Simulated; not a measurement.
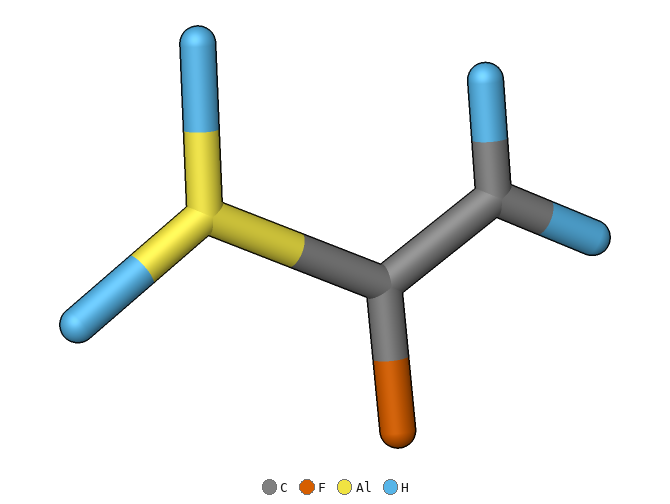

The computed structure is the end point of a PBE0-D4/def2-TZVP optimisation. No frequency run is at hand to confirm it as a minimum. Method: RKS PBE0-D4/def2-TZVPP.

Computed properties:

The species is C₂H₄AlF (`C=[C](F)[AlH2]`).
- HOMO energy (Kohn–Sham orbital): −7.81 eV
- LUMO energy (Kohn–Sham orbital): −1.90 eV
- HOMO–LUMO gap: 5.91 eV
- dispersion correction: −10.4 kJ/mol

The PBE0-D4/def2-TZVPP run behind this (8 atoms in its input) took 2.6 s of wall time on 2 threads of Arm Neoverse V1. The host was shared with other jobs. The program was a development build.
